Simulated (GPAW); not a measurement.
# TiSi2P4 monolayer: work function by functional and basis, part 2 of 3

Aim: the work function of both faces of TiSi2P4 monolayer, and its spread over functionals and bases.

GPAW 26.7.0; GPAW, PAW setups; layer in a repeated cell with vacuum, relaxation of atoms and in-plane cell (the session's first sound run).

So far, upper work function (eV): step 3 (plane waves, PBE) 5.55; step 4 (revPBE) 5.46; step 5 (GPAW, PAW setups) 5.75; step 6 (LDA) 5.78.

## (7) Self-consistent run: xc = "RPBE"

Level of this step: GPAW, PAW setups; slab in vacuum (GPAW).

The same geometry under RPBE, to see how far the functional moves the levels against the vacuum.

Contents of run.py:

```python
import json
import numpy as np
from ase import Atoms
from gpaw import GPAW, PW

slab = Atoms(
    ['P', 'Si', 'P', 'Ti', 'P', 'Si', 'P'],
    positions=[
        [-0.00000, 0.00000, 7.00000],
        [0.00000, 2.05335, 8.00422],
        [0.00000, 2.05335, 10.26491],
        [0.00000, 0.00000, 11.68577],
        [0.00000, 2.05335, 13.10663],
        [0.00000, 2.05335, 15.36733],
        [0.00000, 0.00000, 16.37154]],
    cell=[[3.5565, -0.0, 0.0], [-1.77825, 3.08002, 0.0], [0.0, 0.0, 23.3715]],
    pbc=[True, True, False])

slab.calc = GPAW(mode=PW(400), xc='RPBE', kpts={'size': (9, 9, 1), 'gamma': True},
                 occupations={'name': 'fermi-dirac', 'width': 0.05}, nbands='200%',
                 convergence={'density': 1e-05}, maxiter=200,
                 poissonsolver={'dipolelayer': 'xy'},
                 symmetry={'tolerance': 1e-3}, txt='slab.txt')
result = {}
energy = slab.get_potential_energy()
fermi = slab.calc.get_fermi_level()
v = slab.calc.get_electrostatic_potential().mean((0, 1)) - fermi
n = slab.calc.get_pseudo_density().mean((0, 1))
L = slab.cell[2, 2]
z = np.arange(len(v)) * L / len(v)
low, high = slab.positions[:, 2].min(), slab.positions[:, 2].max()
below, above = np.interp([low - 4.8, high + 4.8], z, v)
slopes = [np.interp(x, z, np.gradient(v, z)) for x in (low - 4.8, high + 4.8)]
eps = np.array([[slab.calc.get_eigenvalues(k, s) for k in range(len(slab.calc.get_ibz_k_points()))]
                for s in range(slab.calc.get_number_of_spins())]) - fermi
top, bottom = eps[eps < 0].max(), eps[eps > 0].min()
dipole = slab.get_dipole_moment()[2]
print(f'energy {energy:.4f} eV, Fermi level {fermi:.4f} eV, dipole {dipole:.5f} e A')
print(f'potential 4.8 A off the faces, from the Fermi level: lower {below:.4f} eV, upper {above:.4f} eV')
print(f'slope of the potential there: lower {slopes[0]:.5f}, upper {slopes[1]:.5f} eV/A')
print(f'nearest levels on the mesh: {top:.4f} and {bottom:.4f} eV')
print('magnetic moment', round(slab.get_magnetic_moment(), 3))
result.update(energy=energy, fermi=fermi, dipole=dipole, below=below, above=above, slopes=slopes, edges=[top, bottom],
              z=z.tolist(), v=v.tolist(), n=n.tolist(), positions=slab.positions.tolist(),
              forces=slab.get_forces(apply_constraint=False).tolist(), moments=slab.get_magnetic_moments().tolist())
json.dump(result, open('result.json', 'w'))
```

Run with:

```bash
> OMP_NUM_THREADS=1 OPENBLAS_NUM_THREADS=1 python run.py
```

Output:

```text
energy -38.9846 eV, Fermi level 0.4409 eV, dipole 0.00078 e A
potential 4.8 A off the faces, from the Fermi level: lower 5.4725 eV, upper 5.4597 eV
slope of the potential there: lower -0.00006, upper 0.00006 eV/A
nearest levels on the mesh: -0.0532 and 0.1131 eV
magnetic moment 0.0
```

It took 67 s on 1 thread of Arm Neoverse V1, shared host; peak memory 0.24 GiB.

This step gave:

* dipole along the normal: 7.78e-4 e·Å
* levels nearest the Fermi level on the mesh: -0.05317, 0.1131 eV from the Fermi level
* upper work function: 5.460 eV
* lower work function: 5.473 eV

The electrostatic potential energy of an electron (without an applied field's), less the Fermi level, planar mean oscillates, so the rows of the table below give means over windows of 1.62 Å about each position, cut where the curve ends. Its maxima inside the range that stand out by 2 % of the span (Å: eV): 7.6: -10.8, 9.2: 1.99, 10.9: -4.84, 12.4: -4.84, 14.2: 1.98, 15.8: -10.8. Its minima: 7.0: -14.0, 7.9: -12.2, 10.3: -11.8, 11.7: -13.2, 13.1: -11.8, 15.5: -12.2, 16.3: -14.0.

Electrostatic potential energy of an electron (without an applied field's), less the Fermi level, planar mean against z; means over each step:

```
z (Å)  electrostatic potential energy of an electron (without an applied field's), less the Fermi level, planar mean (eV)
 0.81                                                                                                                5.47
 2.43                                                                                                                5.47
 4.05                                                                                                                5.45
 5.67                                                                                                                3.50
 7.29                                                                                                               -11.1
 8.91                                                                                                               -1.89
10.53                                                                                                               -7.57
12.15                                                                                                               -8.93
13.77                                                                                                               -3.13
15.39                                                                                                               -9.10
17.01                                                                                                               -3.10
18.63                                                                                                                5.32
20.25                                                                                                                5.46
21.87                                                                                                                5.46
```

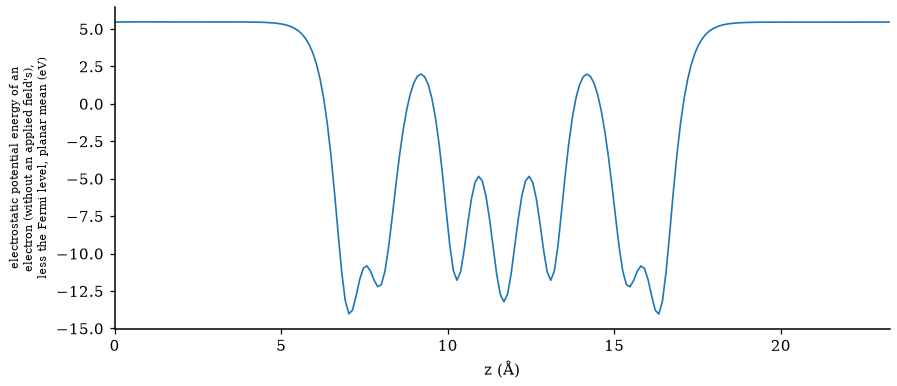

Electrostatic potential energy of an electron (without an applied field's), less the Fermi level, planar mean, plotted against z.

The upper face's work function is 5.460 eV, against 5.549 eV in the first plane-wave PBE run at this geometry.

## (8) Self-consistent run: xc = "vdW-DF2"

The same geometry under vdW-DF2, to see how far the functional moves the levels against the vacuum (the van der Waals functionals take revPBE setups).

run.py, as its differences from that of step 7:

```diff
@@ -18,3 +18,3 @@
 
-slab.calc = GPAW(mode=PW(400), xc='RPBE', kpts={'size': (9, 9, 1), 'gamma': True},
+slab.calc = GPAW(mode=PW(400), xc='vdW-DF2', kpts={'size': (9, 9, 1), 'gamma': True},
                  occupations={'name': 'fermi-dirac', 'width': 0.05}, nbands='200%',
```

Output:

```text
energy -229.9264 eV, Fermi level 0.1908 eV, dipole 0.00078 e A
potential 4.8 A off the faces, from the Fermi level: lower 5.9001 eV, upper 5.8872 eV
slope of the potential there: lower -0.00018, upper 0.00018 eV/A
nearest levels on the mesh: -0.1488 and 0.1998 eV
magnetic moment 0.0
```

It took 84 s on 1 thread; peak memory 0.41 GiB.

This step gave:

```
dipole along the normal                    : 7.80e-4 e·Å
levels nearest the Fermi level on the mesh : -0.1488, 0.1998 eV from the Fermi level
upper work function                        : 5.887 eV
lower work function                        : 5.900 eV
```

The electrostatic potential energy of an electron (without an applied field's), less the Fermi level, planar mean oscillates, so the rows of the table below give means over windows of 1.62 Å about each position, cut where the curve ends. Its maxima inside the range that stand out by 2 % of the span (Å: eV): 7.6: -10.6, 9.2: 1.90, 10.9: -4.73, 12.4: -4.74, 14.2: 1.90, 15.8: -10.6. Its minima: 7.0: -13.9, 7.9: -12.1, 10.3: -11.7, 11.7: -13.2, 13.1: -11.7, 15.5: -12.1, 16.3: -13.9.

Electrostatic potential energy of an electron (without an applied field's), less the Fermi level, planar mean against z; means over each step:

```
z (Å)  electrostatic potential energy of an electron (without an applied field's), less the Fermi level, planar mean (eV)
 0.81                                                                                                                5.90
 2.43                                                                                                                5.90
 4.05                                                                                                                5.88
 5.67                                                                                                                3.79
 7.29                                                                                                               -10.9
 8.91                                                                                                               -1.92
10.53                                                                                                               -7.47
12.15                                                                                                               -8.87
13.77                                                                                                               -3.13
15.39                                                                                                               -9.00
17.01                                                                                                               -2.90
18.63                                                                                                                5.72
20.25                                                                                                                5.89
21.87                                                                                                                5.89
```

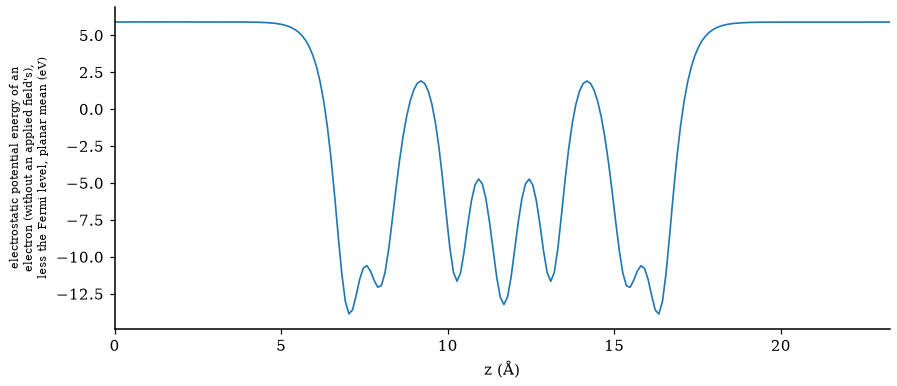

Electrostatic potential energy of an electron (without an applied field's), less the Fermi level, planar mean, plotted against z.

The upper face's work function is 5.887 eV, against 5.549 eV in the first plane-wave PBE run at this geometry.

## (9) Real-space grid: mode = "fd"

A real-space grid is a second complete basis, so it checks the plane-wave result.

run.py, as its differences from that of step 8:

```diff
@@ -3,3 +3,3 @@
 from ase import Atoms
-from gpaw import GPAW, PW
+from gpaw import GPAW
 
@@ -18,3 +18,3 @@
 
-slab.calc = GPAW(mode=PW(400), xc='vdW-DF2', kpts={'size': (9, 9, 1), 'gamma': True},
+slab.calc = GPAW(mode='fd', h=0.18, xc='PBE', kpts={'size': (9, 9, 1), 'gamma': True},
                  occupations={'name': 'fermi-dirac', 'width': 0.05}, nbands='200%',
```

Output:

```text
energy -41.3220 eV, Fermi level -5.5588 eV, dipole 0.00078 e A
potential 4.8 A off the faces, from the Fermi level: lower 5.5652 eV, upper 5.5524 eV
slope of the potential there: lower -0.00011, upper 0.00011 eV/A
nearest levels on the mesh: -0.0221 and 0.0879 eV
magnetic moment 0.0
```

Run time: 2.8 min. Hardware: 1 thread; peak memory 0.59 GiB.

This step gave:

```
dipole along the normal                    : 7.77e-4 e·Å
levels nearest the Fermi level on the mesh : -0.02207, 0.08789 eV from the Fermi level
upper work function                        : 5.552 eV
lower work function                        : 5.565 eV
```

The electrostatic potential energy of an electron (without an applied field's), less the Fermi level, planar mean oscillates, so the rows of the table below give means over windows of 1.64 Å about each position, cut where the curve ends. Its maxima inside the range that stand out by 2 % of the span (Å: eV): 7.6: -10.7, 9.2: 2.08, 11.0: -4.73, 12.4: -4.73, 14.2: 2.08, 15.8: -10.7. Its minima: 7.0: -13.9, 7.9: -12.1, 10.3: -11.6, 11.7: -13.1, 13.1: -11.6, 15.4: -12.1, 16.3: -13.9.

Electrostatic potential energy of an electron (without an applied field's), less the Fermi level, planar mean against z; means over each step:

```
z (Å)  electrostatic potential energy of an electron (without an applied field's), less the Fermi level, planar mean (eV)
 0.82                                                                                                                5.57
 2.46                                                                                                                5.57
 4.10                                                                                                                5.54
 5.74                                                                                                                3.15
 7.38                                                                                                               -11.3
 9.02                                                                                                               -1.35
10.66                                                                                                               -7.99
12.30                                                                                                               -8.92
13.94                                                                                                               -2.01
15.58                                                                                                               -10.4
17.22                                                                                                              -0.633
18.86                                                                                                                5.48
20.50                                                                                                                5.55
22.14                                                                                                                5.55
```

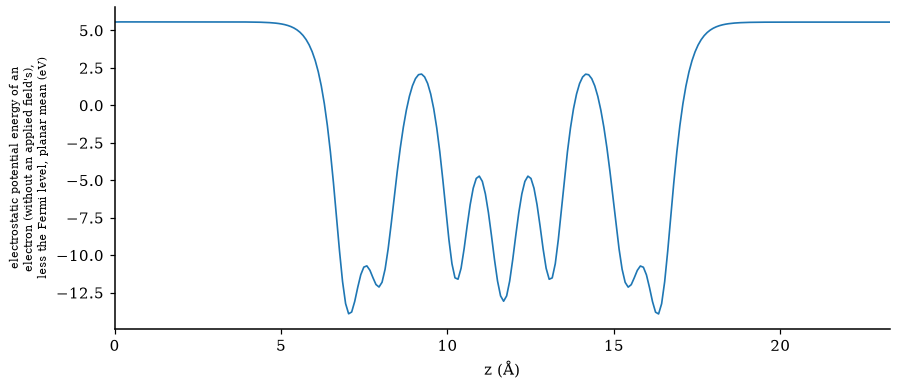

Electrostatic potential energy of an electron (without an applied field's), less the Fermi level, planar mean against z.

The upper face's work function is 5.552 eV, against 5.549 eV in the first plane-wave PBE run at this geometry.

## (10) Atomic orbitals: mode = "lcao"

Atom-centred orbitals end a few angstrom from the surface, which tests how much the density's tail matters.

run.py, as its differences from that of step 9:

```diff
@@ -18,4 +18,4 @@
 
-slab.calc = GPAW(mode='fd', h=0.18, xc='PBE', kpts={'size': (9, 9, 1), 'gamma': True},
-                 occupations={'name': 'fermi-dirac', 'width': 0.05}, nbands='200%',
+slab.calc = GPAW(mode='lcao', basis='dzp', h=0.18, xc='PBE', kpts={'size': (9, 9, 1), 'gamma': True},
+                 occupations={'name': 'fermi-dirac', 'width': 0.05}, nbands='120%',
                  convergence={'density': 1e-05}, maxiter=200,
```

Output:

```text
energy -40.2988 eV, Fermi level -5.3352 eV, dipole 0.00078 e A
potential 4.8 A off the faces, from the Fermi level: lower 5.3416 eV, upper 5.3287 eV
slope of the potential there: lower -0.00000, upper -0.00000 eV/A
nearest levels on the mesh: -0.0254 and 0.0908 eV
magnetic moment 0.0
```

The job ended after 2.2 min (1 thread; peak memory 0.31 GiB).

Numbers from this step:

```yaml
levels_nearest_the_fermi_level_on_the_mesh: -0.02542, 0.09084 eV from the Fermi level
upper_work_function: 5.329 eV
lower_work_function: 5.342 eV
```

The electrostatic potential energy of an electron (without an applied field's), less the Fermi level, planar mean oscillates, so the rows of the table below give means over windows of 1.64 Å about each position, cut where the curve ends. Its maxima inside the range that stand out by 2 % of the span (Å: eV): 7.6: -10.9, 9.2: 2.05, 11.0: -4.82, 12.4: -4.82, 14.2: 2.04, 15.8: -10.9. Its minima: 7.0: -14.0, 7.9: -12.2, 10.3: -11.6, 11.7: -13.2, 13.1: -11.6, 15.4: -12.2, 16.3: -14.0.

Electrostatic potential energy of an electron (without an applied field's), less the Fermi level, planar mean against z; means over each step:

```
z (Å)  electrostatic potential energy of an electron (without an applied field's), less the Fermi level, planar mean (eV)
 0.82                                                                                                                5.34
 2.46                                                                                                                5.34
 4.10                                                                                                                5.34
 5.74                                                                                                                3.08
 7.38                                                                                                               -11.4
 9.02                                                                                                               -1.38
10.66                                                                                                               -8.03
12.30                                                                                                               -9.00
13.94                                                                                                               -2.03
15.58                                                                                                               -10.5
17.22                                                                                                              -0.687
18.86                                                                                                                5.29
20.50                                                                                                                5.33
22.14                                                                                                                5.33
```

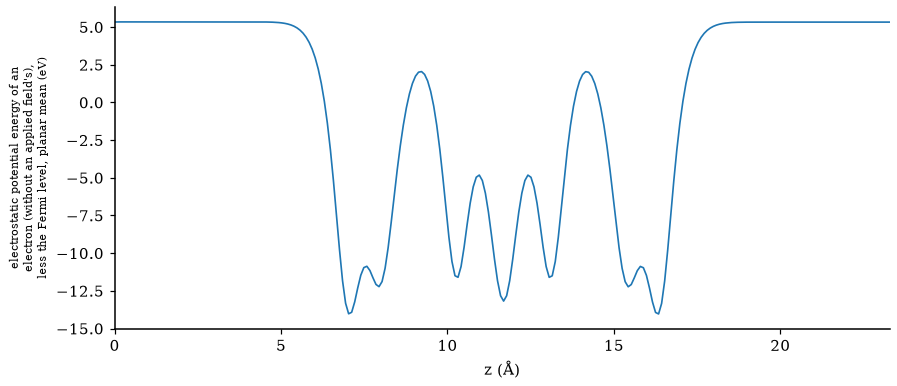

Electrostatic potential energy of an electron (without an applied field's), less the Fermi level, planar mean against z.

The upper face's work function is 5.329 eV, against 5.549 eV in the first plane-wave PBE run at this geometry.

(Continued in part 3 of 3.)

[Logs are printed without paths, hosts, clocks, repeated set-up lines and the standing remarks that a program may print on its own settings, such as how far it seeks lower states.]

[Hosts, paths, dates, database ids (printed as entryN), source tags and the programs' standing remarks are cut or masked in the printed files.]
